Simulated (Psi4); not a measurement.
# UM06-2X/cc-pVTZ (density fitting with def2-universal-jkfit, sweep point 3) run of F2HSi (SMILES F[SiH]F)

Aim: the vertical ionisation energy of F2HSi at UM06-2X/cc-pVTZ (density fitting with def2-universal-jkfit, sweep point 3), from 2 runs. The job is set up through a Python script.

The calculation is run with Psi4 1.11.

### 1 The molecule

F2HSi: 4 atoms, total charge 0, spin state doublet. SMILES: `F[SiH]F`. Geometry: a GFN2-xTB relaxation, a rough one for these elements and not checked as a minimum.

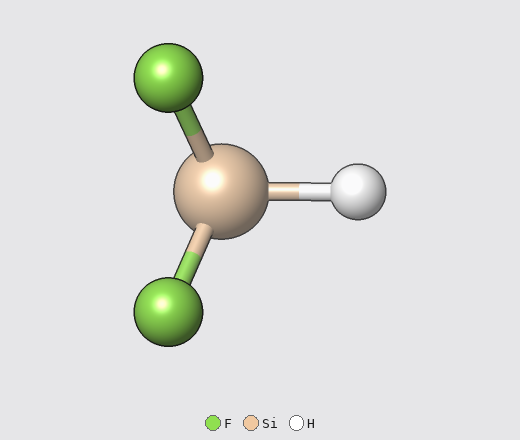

Viewed from a chosen angle; fluorine green, silicon light orange, hydrogen white.

### 2 A single-point energy at UM06-2X/cc-pVTZ (density fitting with def2-universal-jkfit, sweep point 3)

run.py reads:

```python
import psi4

psi4.set_memory(1600000000)
psi4.set_num_threads(1)
psi4.set_output_file('run.log', False)

m = psi4.geometry("""
0 2
F      1.226950     0.652980    -0.410280
Si    -0.028060    -0.342890    -0.301090
F     -1.234200     0.716240    -0.252780
H      0.035310    -1.026330     0.964150
symmetry c1
""")

psi4.set_options({
    'basis': 'cc-pVTZ',
    'reference': 'uks',
    'puream': True,
    'scf_type': 'df',
    'dft_radial_points': 99,
    'dft_spherical_points': 590,
    'df_basis_scf': 'def2-universal-jkfit',
    'maxiter': 150,
})

e_tot = psi4.energy('m06-2x', molecule=m)
print(f'm06-2x energy: {e_tot:.10f} Eh')
```

Launch:

```
$ python run.py
```

run.log, cut to the lines that bear on the results:

```text
[...]
  Running in c1 symmetry.
[...]
  Nuclear repulsion =  109.410123050686849
[...]
  Multiplicity = 2
[...]
  Nalpha       = 17
  Nbeta        = 16
[...]
    Number of basis functions: 108
[...]
   @DF-UKS iter   1:  -489.79100818224731   -5.41602e-01   4.28628e-03 ADIIS/DIIS
[...]
   @DF-UKS iter   7:  -489.85484790990506   -1.32463e-07   7.55093e-07 DIIS
[...]
   @S^2 Observed:                7.520304831E-01
[...]
    Orbital Energies [Eh]
    ---------------------
    Alpha Occupied:
       1A    -67.116528     2A    -25.241148     3A    -25.241126
       4A     -5.632565     5A     -3.945892     6A     -3.942472
       7A     -3.940502     8A     -1.352733     9A     -1.331200
      10A     -0.673615    11A     -0.590870    12A     -0.577186
      13A     -0.568111    14A     -0.535707    15A     -0.514485
      16A     -0.490244    17A     -0.300421
    Alpha Virtual:
      18A      0.030467    19A      0.063201    20A      0.133718
      21A      0.193651    22A      0.242960    23A      0.266339
      24A      0.277459    25A      0.289817    26A      0.325443
[...]
  @DF-UKS Final Energy:  -489.85484790990506
   => Energetics <=
    Nuclear Repulsion Energy =            109.4101230506868490
    One-Electron Energy =                -898.4346961978101263
    Two-Electron Energy =                 319.3043810520665033
    DFT Exchange-Correlation Energy =     -20.1346558148482799
    Empirical Dispersion Energy =           0.0000000000000000
    VV10 Nonlocal Energy =                  0.0000000000000000
    Total Energy =                       -489.8548479099050610
[...]
 Multipole Moments:
 ------------------------------------------------------------------------------------
     Multipole            Electronic (a.u.)      Nuclear  (a.u.)        Total (a.u.)
 ------------------------------------------------------------------------------------
 L = 1.  Multiply by 2.5417464519 to convert [e a0] to [Debye]
 Dipole X            :         -0.0450264            0.0270455           -0.0179809
 Dipole Y            :          1.2537385           -2.0482561           -0.7945176
 Dipole Z            :         -1.2082840            1.2451963            0.0369123
 Magnitude           :                                                    0.7955778
[...]
```

On the terminal:

```text
m06-2x energy: -489.8548479099 Eh
```

It took 37 s on 1 thread of Intel Xeon Platinum 8259CL at 2.50GHz (Skylake/Cascade Lake), shared host; peak memory 1 GiB.

### 3 The singlet cation, same level

run.py reads:

```python
import psi4

psi4.set_memory(1600000000)
psi4.set_num_threads(1)
psi4.set_output_file('output.dat', False)

m = psi4.geometry("""
1 1
F      1.226950     0.652980    -0.410280
Si    -0.028060    -0.342890    -0.301090
F     -1.234200     0.716240    -0.252780
H      0.035310    -1.026330     0.964150
units angstrom
symmetry c1
""")

psi4.set_options({
    'basis': 'cc-pVTZ',
    'puream': True,
    'scf_type': 'df',
    'dft_radial_points': 99,
    'dft_spherical_points': 590,
    'df_basis_scf': 'def2-universal-jkfit',
})

e = psi4.energy('m06-2x', molecule=m)
print(f'm06-2x energy: {e:.10f} Eh')
```

Launch:

```
$ python run.py
```

output.dat, cut to the lines that bear on the results:

```text
[...]
  Running in c1 symmetry.
[...]
  Nuclear repulsion =  109.410123050686849
[...]
  Multiplicity = 1
[...]
  Nalpha       = 16
  Nbeta        = 16
[...]
    Number of basis functions: 108
[...]
   @DF-RKS iter   1:  -489.40000085158078   -1.50595e-01   4.33141e-03 ADIIS/DIIS
[...]
   @DF-RKS iter   7:  -489.48854262340319   -5.03297e-08   5.42789e-07 DIIS
[...]
    Orbital Energies [Eh]
    ---------------------
    Doubly Occupied:
       1A    -67.476709     2A    -25.523956     3A    -25.523919
       4A     -5.985677     5A     -4.298538     6A     -4.294505
       7A     -4.292714     8A     -1.620925     9A     -1.598325
      10A     -0.942927    11A     -0.851483    12A     -0.844895
      13A     -0.824474    14A     -0.790946    15A     -0.778300
      16A     -0.764401
[...]
  @DF-RKS Final Energy:  -489.48854262340319
   => Energetics <=
    Nuclear Repulsion Energy =            109.4101230506868490
    One-Electron Energy =                -888.5983654239634006
    Two-Electron Energy =                 309.6574833060129777
    DFT Exchange-Correlation Energy =     -19.9577835561395887
    Empirical Dispersion Energy =           0.0000000000000000
    VV10 Nonlocal Energy =                  0.0000000000000000
    Total Energy =                       -489.4885426234031911
[...]
 Multipole Moments:
 ------------------------------------------------------------------------------------
     Multipole            Electronic (a.u.)      Nuclear  (a.u.)        Total (a.u.)
 ------------------------------------------------------------------------------------
 L = 1.  Multiply by 2.5417464519 to convert [e a0] to [Debye]
 Dipole X            :         -0.0911084            0.0270455           -0.0640629
 Dipole Y            :         -0.0937257           -2.0482561           -2.1419818
 Dipole Z            :         -1.3870319            1.2451963           -0.1418356
 Magnitude           :                                                    2.1476284
[...]
```

On the terminal:

```text
m06-2x energy: -489.4885426234 Eh
```

Wall time 29 s (1 thread of Intel Xeon Platinum 8259CL at 2.50GHz (Skylake/Cascade Lake), shared host); peak memory 1 GiB.

### 4 Results

Level: UM06-2X/cc-pVTZ (density fitting with def2-universal-jkfit, sweep point 3).

| quantity | value |
| --- | --- |
| doublet F2HSi: total energy | -489.85485 Eh |
| doublet F2HSi: dipole moment | 2.02 D |
| doublet F2HSi: HOMO energy (highest over α and β) | -8.17 eV |
| doublet F2HSi: LUMO energy (lowest over α and β) | -2.97 eV |
| doublet F2HSi: ⟨S²⟩ | 0.752 |
| singlet cation: total energy | -489.48854 Eh |
| singlet cation: HOMO energy | -20.80 eV |
| singlet cation: LUMO energy | -11.60 eV |
| singlet cation: HOMO–LUMO gap | 9.20 eV |
| vertical ionisation energy (to the singlet cation) | 9.968 eV |

What this shows: Removing an electron at fixed nuclei costs 9.97 eV (962 kJ/mol). The negative HOMO energy of the first species, 8.17 eV, lies 1.79 eV below that difference.
